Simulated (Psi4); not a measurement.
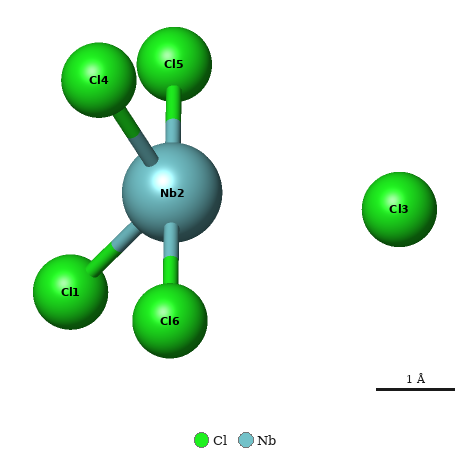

The structure (ball-and-stick view, seen at a tilt; atoms are numbered from 1 in the order of the input). Sticks mark near contacts.

**Single-point calculation of NbCl₅ (part 1 of 2)**

- system: NbCl₅
- method: r2SCAN/def2-SVP, UKS, dispersion D4, core potentials def2 (Psi4 1.11)

**Input file (cl5nb.inp)**
```
memory 1600 MB

molecule {
  0 1
  Cl    -2.542170     0.391534    -0.701474
  Nb    -0.365690     0.560404    -0.111574
  Cl     1.219000    -1.867930     0.371940
  Cl     0.591950     2.597264     0.106426
  Cl     0.242600     0.513154    -2.342834
  Cl    -0.974230     0.607604     2.119616
  symmetry c1
}

set {
  basis     def2-SVP
  reference uks
  guess_mix true
}

set reference uhf
set stability_analysis follow
set max_attempts 5
energy('scf')
set reference uks
set stability_analysis none
set guess read
set guess_mix false

energy_value, wavefunction = energy('r2scan-d4', return_wfn=True)
```

Command:
```bash
psi4 -n 1 cl5nb.inp cl5nb.out
```

**Log**
```
Psi4 1.11 release

   => Loading Basis Set <=

    Name: DEF2-SVP
    Role: ORBITAL
    Keyword: BASIS

    !!!  WARNING: ECP capability is in beta. Please check occupations closely.  !!!

         ---------------------------------------------------------
                                   SCF
                              UHF Reference
                        1 Threads,   1525 MiB Core
         ---------------------------------------------------------

  ==> Geometry <==

    Molecular point group: c1
    Full point group: C1

    Geometry (in Angstrom), charge = 0, multiplicity = 1:

       Center              X                  Y                   Z               Mass
    ------------   -----------------  -----------------  -----------------  -----------------
         CL          -2.224228205987    -0.095681246865    -0.604467904509    34.968852682000
         NB          -0.047748205987     0.073188753135    -0.014567904509    92.906373000000
         CL           1.536941794013    -2.355145246865     0.468946095491    34.968852682000
         CL           0.909891794013     2.110048753135     0.203432095491    34.968852682000
         CL           0.560541794013     0.025938753135    -2.245827904509    34.968852682000
         CL          -0.656288205987     0.120388753135     2.216622095491    34.968852682000

  Running in c1 symmetry.

  Rotational constants: A =      0.02624  B =      0.02563  C =      0.02207 [cm^-1]
  Rotational constants: A =    786.65225  B =    768.38177  C =    661.73663 [MHz]
  Nuclear repulsion =  655.022994856282025

  Charge       = 0
  Multiplicity = 1
  Electrons    = 98
  Nalpha       = 49
  Nbeta        = 49

  ==> Algorithm <==

  SCF Algorithm Type is DF.
  DIIS enabled.
  MOM disabled.
  Fractional occupation disabled.
  Guess Type is SAD.
  Energy threshold   = 1.00e-06
  Density threshold  = 1.00e-06
  Integral threshold = 1.00e-12

  ==> Primary Basis <==

  Basis Set: DEF2-SVP
    Blend: DEF2-SVP
    Number of shells: 51
    Number of basis functions: 121
    Number of Cartesian functions: 131
    Spherical Harmonics?: true
    Max angular momentum: 3

  Core potential: DEF2-SVP
    Number of shells: 4
    Number of ECP primitives: 14
    Number of ECP core electrons: 28
    Max angular momentum: 3

   => Loading Basis Set <=

    Name: (DEF2-SVP AUX)
    Role: JKFIT
    Keyword: DF_BASIS_SCF

  ==> Integral Setup <==

  DFHelper Memory: AOs need 0.100 GiB; user supplied 1.118 GiB.
  SCF_SUBTYPE=INCORE selected. In-core MEM_DF algorithm will be used.
  Using in-core AOs.

  ==> MemDFJK: Density-Fitted J/K Matrices <==

    J tasked:                   Yes
    K tasked:                   Yes
    wK tasked:                   No
    Memory [MiB]:              1144
    Algorithm:                 Core
    Schwarz Cutoff:           1E-12
    Mask sparsity (%):       8.6196
    Fitting Condition:        1E-10

   => Auxiliary Basis Set <=

  Basis Set: (DEF2-SVP AUX)
    Blend: DEF2-UNIVERSAL-JKFIT
    Number of shells: 239
    Number of basis functions: 895
    Number of Cartesian functions: 1159
    Spherical Harmonics?: true
    Max angular momentum: 6

  Minimum eigenvalue in the overlap matrix is 5.9048012229E-03.
  Reciprocal condition number of the overlap matrix is 1.5189951413E-03.
    Using symmetric orthogonalization.

  ==> Pre-Iterations <==

  SCF Guess: Superposition of Atomic Densities via on-the-fly atomic UHF (no occupation information).

   -------------------------
    Irrep   Nso     Nmo
   -------------------------
     A        121     121
   -------------------------
    Total     121     121
   -------------------------

  ==> Iterations <==

                           Total Energy        Delta E     RMS |[F,P]|

   @DF-UHF iter SAD: -2352.35777062444959   -2.35236e+03   0.00000e+00
  Mixing beta HOMO/LUMO orbitals (49,50)
   @DF-UHF iter   1: -2352.82727002236379   -4.69499e-01   6.91275e-03 DIIS/ADIIS
   @DF-UHF iter   2: -2348.15987324469370    4.66740e+00   2.52155e-02 DIIS/ADIIS
   @DF-UHF iter   3: -2345.24535585092190    2.91452e+00   2.92716e-02 DIIS/ADIIS
   @DF-UHF iter   4: -2352.96165644993971   -7.71630e+00   6.31944e-03 DIIS/ADIIS
   @DF-UHF iter   5: -2353.28440624729956   -3.22750e-01   1.73861e-03 DIIS/ADIIS
   @DF-UHF iter   6: -2353.31199295872648   -2.75867e-02   7.01010e-04 DIIS/ADIIS
   @DF-UHF iter   7: -2353.31742279976152   -5.42984e-03   1.51880e-04 DIIS/ADIIS
   @DF-UHF iter   8: -2353.31822377751223   -8.00978e-04   9.20153e-05 DIIS
   @DF-UHF iter   9: -2353.31855408930778   -3.30312e-04   3.73796e-05 DIIS
   @DF-UHF iter  10: -2353.31864018266378   -8.60934e-05   1.56622e-05 DIIS
   @DF-UHF iter  11: -2353.31865363897668   -1.34563e-05   6.22235e-06 DIIS
   @DF-UHF iter  12: -2353.31865547682264   -1.83785e-06   2.51509e-06 DIIS
   @DF-UHF iter  13: -2353.31865579457462   -3.17752e-07   1.24576e-06 DIIS
   @DF-UHF iter  14: -2353.31865587528955   -8.07149e-08   4.48213e-07 DIIS
  Energy and wave function converged.

    Negative totally symmetric eigenvalue detected: -0.000147
    Wavefunction unstable!
    Lowest UHF->UHF stability eigenvalues:
       A -0.000147

    Rotating orbitals by 0.5 * pi / 2 radians along unstable eigenvector.
    Running SCF again with the rotated orbitals.
   @DF-UHF iter  15: -2352.95600385661101   -2.35296e+03   3.87533e-03 DIIS/ADIIS
   @DF-UHF iter  16: -2353.19799969684664   -2.41996e-01   3.45254e-03 DIIS/ADIIS
   @DF-UHF iter  17: -2353.30501569854732   -1.07016e-01   7.46955e-04 DIIS/ADIIS
   @DF-UHF iter  18: -2353.31639128453207   -1.13756e-02   3.54283e-04 DIIS/ADIIS
   @DF-UHF iter  19: -2353.31855371446045   -2.16243e-03   1.68943e-04 DIIS/ADIIS
   @DF-UHF iter  20: -2353.31925410944177   -7.00395e-04   6.47409e-05 DIIS
   @DF-UHF iter  21: -2353.31946153684157   -2.07427e-04   4.06341e-05 DIIS
   @DF-UHF iter  22: -2353.31955398804757   -9.24512e-05   2.91967e-05 DIIS
   @DF-UHF iter  23: -2353.31965787149556   -1.03883e-04   1.90610e-05 DIIS
   @DF-UHF iter  24: -2353.31972544453265   -6.75730e-05   1.29382e-05 DIIS
   @DF-UHF iter  25: -2353.31976452970912   -3.90852e-05   7.71933e-06 DIIS
   @DF-UHF iter  26: -2353.31977934712177   -1.48174e-05   3.58884e-06 DIIS
   @DF-UHF iter  27: -2353.31978144745608   -2.10033e-06   1.47585e-06 DIIS
   @DF-UHF iter  28: -2353.31978180035867   -3.52903e-07   7.06470e-07 DIIS
    Wavefunction stable under totally symmetric rotations.
    Lowest totally symmetric eigenvalue: 0.023583
    Lowest UHF->UHF stability eigenvalues:
       A 0.023583

    Stability analysis over.

  ==> Post-Iterations <==

   @Spin Contamination Metric:   5.021293176E-01
   @S^2 Expected:                0.000000000E+00
   @S^2 Observed:                5.021293176E-01
   @S   Expected:                0.000000000E+00
   @S   Observed:                0.000000000E+00

    Orbital Energies [Eh]
    ---------------------

    Alpha Occupied:

       1A   -104.837282     2A   -104.837263     3A   -104.833598
       4A   -104.817985     5A   -104.817921     6A    -10.601831
       7A    -10.601814     8A    -10.591839     9A    -10.581823
      10A    -10.581821    11A     -8.075421    12A     -8.075403
      13A     -8.073895    14A     -8.073875    15A     -8.073305
      16A     -8.073288    17A     -8.064599    18A     -8.064516
      19A     -8.055470    20A     -8.055462    21A     -8.053905
      22A     -8.053714    23A     -8.053707    24A     -8.053591
      25A     -8.053585    26A     -3.032827    27A     -1.935497
      28A     -1.929483    29A     -1.921572    30A     -1.128178
      31A     -1.112648    32A     -1.105569    33A     -1.087067
      34A     -1.036869    35A     -0.602110    36A     -0.588722
      37A     -0.571664    38A     -0.569437    39A     -0.552880
      40A     -0.548465    41A     -0.515525    42A     -0.515458
      43A     -0.489414    44A     -0.482476    45A     -0.475182
      46A     -0.474317    47A     -0.463913    48A     -0.458108
      49A     -0.420574

    Alpha Virtual:

      50A     -0.100167    51A     -0.045020    52A     -0.043513
      53A     -0.028702    54A      0.045617    55A      0.092478
      56A      0.125072    57A      0.130511    58A      0.137013
      59A      0.230881    60A      0.314818    61A      0.329801
      62A      0.390014    63A      0.405194    64A      0.416921
      65A      0.444981    66A      0.461595    67A      0.497508
      68A      0.761041    69A      0.810539    70A      0.813555
      71A      0.830437    72A      0.835721    73A      0.840705
      74A      0.877507    75A      0.877592    76A      0.908987
      77A      0.910831    78A      0.936605    79A      0.962390
      80A      0.982366    81A      0.988728    82A      0.991801
      83A      0.996434    84A      0.997194    85A      1.005157
      86A      1.009175    87A      1.011417    88A      1.017815
      89A      1.018857    90A      1.029387    91A      1.035856
      92A      1.048896    93A      1.049899    94A      1.054362
      95A      1.063916    96A      1.084629    97A      1.099140
      98A      1.110810    99A      1.159336   100A      1.166608
     101A      1.169327   102A      1.215147   103A      1.224738
     104A      1.267090   105A      1.306181   106A      1.323631
     107A      1.325040   108A      1.372086   109A      1.386553
     110A      1.415968   111A      1.423911   112A      1.426115
     113A      1.432355   114A      1.442555   115A      1.472701
     116A      1.531622   117A      1.670325   118A      1.690709
     119A      1.860469   120A      1.896605   121A     36.585559

    Beta Occupied:

       1A   -104.841075     2A   -104.837451     3A   -104.837432
       4A   -104.818470     5A   -104.818406     6A    -10.601998
       7A    -10.601981     8A    -10.599189     9A    -10.582320
      10A    -10.582318    11A     -8.086219    12A     -8.076450
      13A     -8.076431    14A     -8.073540    15A     -8.073528
      16A     -8.073521    17A     -8.073511    18A     -8.068608
      19A     -8.068425    20A     -8.056370    21A     -8.056362
      22A     -8.054603    23A     -8.054598    24A     -8.054298
      25A     -8.054292    26A     -3.002539    27A     -1.900588
      28A     -1.898469    29A     -1.868615    30A     -1.129750
      31A     -1.113719    32A     -1.113500    33A     -1.107554
      34A     -1.090786    35A     -0.597365    36A     -0.585181
      37A     -0.570472    38A     -0.569044    39A     -0.561938
      40A     -0.552380    41A     -0.532101    42A     -0.520649
      43A     -0.515193    44A     -0.493918    45A     -0.486289
      46A     -0.480586    47A     -0.479599    48A     -0.467656
      49A     -0.460290

    Beta Virtual:

      50A     -0.030140    51A     -0.029660    52A     -0.015587
      53A     -0.010382    54A      0.051284    55A      0.098546
      56A      0.125652    57A      0.129806    58A      0.137431
      59A      0.232216    60A      0.318572    61A      0.352069
      62A      0.392544    63A      0.411291    64A      0.421042
      65A      0.450531    66A      0.470157    67A      0.499419
      68A      0.750885    69A      0.811280    70A      0.813390
      71A      0.828784    72A      0.833173    73A      0.844590
      74A      0.876479    75A      0.885673    76A      0.902629
      77A      0.909218    78A      0.932400    79A      0.961360
      80A      0.978441    81A      0.980858    82A      0.981594
      83A      0.983129    84A      0.995607    85A      0.995876
      86A      0.997555    87A      1.003215    88A      1.012283
      89A      1.014074    90A      1.014218    91A      1.020872
      92A      1.021620    93A      1.027724    94A      1.035479
      95A      1.052100    96A      1.078122    97A      1.100074
      98A      1.104792    99A      1.155655   100A      1.165950
     101A      1.170696   102A      1.221965   103A      1.227467
     104A      1.265412   105A      1.306117   106A      1.319281
     107A      1.325278   108A      1.376918   109A      1.393632
     110A      1.418426   111A      1.422742   112A      1.432830
     113A      1.449722   114A      1.453885   115A      1.474716
     116A      1.532843   117A      1.673080   118A      1.692365
     119A      1.865309   120A      1.902068   121A     36.587285

    Final Occupation by Irrep:
              A
    DOCC [    49 ]
    SOCC [     0 ]
    NA   [    49 ]
    NB   [    49 ]

  @DF-UHF Final Energy: -2353.31978180035867

   => Energetics <=

    Nuclear Repulsion Energy =            655.0229948562820255
    One-Electron Energy =               -4576.3923937918798401
    Two-Electron Energy =                1568.0496171352390320
    Total Energy =                      -2353.3197818003591237

  UHF NO Occupations:
  HONO-2 :   47  A 1.9993268
  HONO-1 :   48  A 1.9987627
  HONO-0 :   49  A 1.7110236
  LUNO+0 :   50  A 0.2889764
  LUNO+1 :   51  A 0.0012373
  LUNO+2 :   52  A 0.0006732
  LUNO+3 :   53  A 0.0006212

Computation Completed

Properties will be evaluated at   0.000000,   0.000000,   0.000000 [a0]

Properties computed using the SCF density matrix

 Multipole Moments:

 ------------------------------------------------------------------------------------
     Multipole            Electronic (a.u.)      Nuclear  (a.u.)        Total (a.u.)
 ------------------------------------------------------------------------------------

 L = 1.  Multiply by 2.5417464519 to convert [e a0] to [Debye]
 Dipole X            :         -2.9102254            2.9023846           -0.0078407
 Dipole Y            :          4.4611017           -4.4487936            0.0123081
 Dipole Z            :         -0.8878996            0.8855131           -0.0023865
 Magnitude           :                                                    0.0147872

 ------------------------------------------------------------------------------------

	total time  =         50 seconds =       0.83 minutes

   => Loading Basis Set <=

    Name: DEF2-SVP
    Role: ORBITAL
    Keyword: BASIS

    !!!  WARNING: ECP capability is in beta. Please check occupations closely.  !!!

   => R2SCAN-D4(BJ,EEQ)ATM: Empirical Dispersion <=
```

The Psi4 run behind this (6 atoms in its input) needed 83 s (wall time) on one thread of AMD EPYC 7R43 (Zen 3). The host was shared with other jobs, which can slow a run.
